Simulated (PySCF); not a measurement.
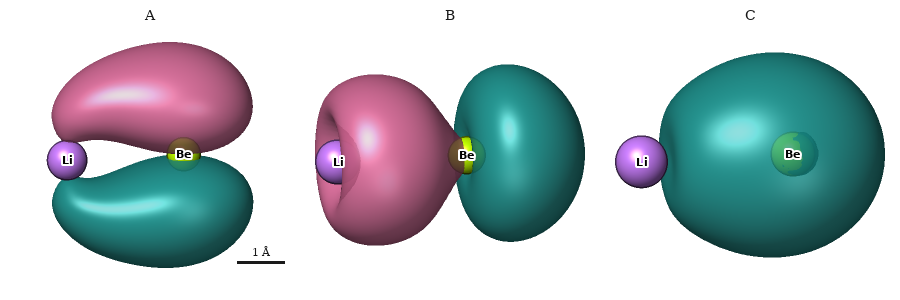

Figure 1: LiBe (charge +1). Three frontier orbitals, each drawn at the value that holds 80 % of its norm (teal and pink are the two phases), in no order; of a degenerate pair one member is drawn.

Method: PySCF, PBE0/aug-cc-pVDZ(-PP), non-relativistic Hamiltonian with scalar-relativistic core potentials where named, at a bond length of 2.607 Å.

### Name the orbitals and rank them from lowest to highest energy.

Orbital C: σ, occupied, −12.15 eV; mainly on Be (75 %).
Orbital B: σ, empty, −7.11 eV; mainly on Be (70 %).
Orbital A: π, empty, −6.36 eV; mainly on Be (80 %).
